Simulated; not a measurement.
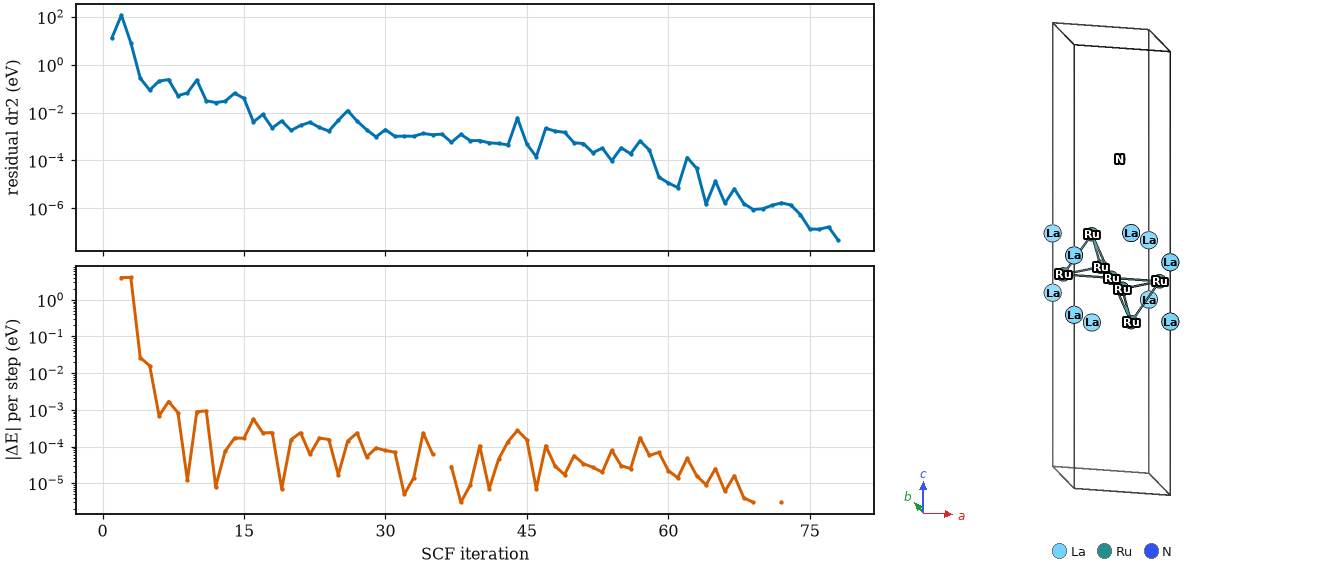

Beside the plot: the structure.

The plot shows the SCF iterations of a calculation: density residual dr2, step-to-step change of the Harris–Foulkes energy. Energy differences below 3 × 10⁻⁶ eV aren't drawn. The starting density is a sum of atomic densities corrected by a trained network.

La₄Ru₅N (slab, 10 atoms in the cell), run with an electronic-structure code.

```
crystal:
  lattice:
    - [5.4525128152, 0.0, 0.0]
    - [-2.7262564076, 4.7220146124, 0.0]
    - [0.0, 0.0, 24.5649475888]
  atoms:
    - { symbol: La, position: [0.3333333333, 0.6666666666, 0.3460214995] }
    - { symbol: Ru, position: [0.6666666667, 0.3333333334, 0.3686755172] }
    - { symbol: La, position: [0.0, 0.0, 0.391329535] }
    - { symbol: Ru, position: [0.5003125472, 0.4996874528, 0.4574749115] }
    - { symbol: Ru, position: [0.5003125472, 0.0006250944, 0.4574749115] }
    - { symbol: Ru, position: [-0.0006250945, 0.4996874528, 0.4574749115] }
    - { symbol: La, position: [0.0, 0.0, 0.5251984709] }
    - { symbol: Ru, position: [0.3333333333, 0.6666666666, 0.5448024714] }
    - { symbol: La, position: [0.6666666667, 0.3333333334, 0.56934325] }
    - { symbol: "N", position: [0.6666666667, 0.8333333333, 0.7116368346] }
basis:
  ecutwfc: 420
  precision: f64
kpoints:
  mp_grid: { grid: [6, 6, 1] }
hamiltonian:
  xc: pbe
scf:
  occupations: { method: gaussian, width: 0.1 }
  mixing: { preconditioner: kerker }
  eigensolver: { kind: davidson }
output:
  forces: true
  eigenvalues: true
efield:
  axis: 3
  dipole_correction: true
  ramp_width: 0.04
```

Launched with:
```bash
dft run input.yaml --threads 4 --pin off --max-ram 10240MiB --backend cpu --events-out ev --progress --plain --runs-dir out
```

> Was self-consistency reached?

The run converged; it took 78 iterations. The residual falls unevenly and jumps up by a factor of two or more 16 times on the way down, most sharply at step 62 (by a factor of about 20).

Timing: the run behind this (10 atoms in its input) took 2.2 min of wall time on 4 threads of Arm Neoverse V2, with a peak memory of 1.5 GiB. The host was shared, and the program was a development build.
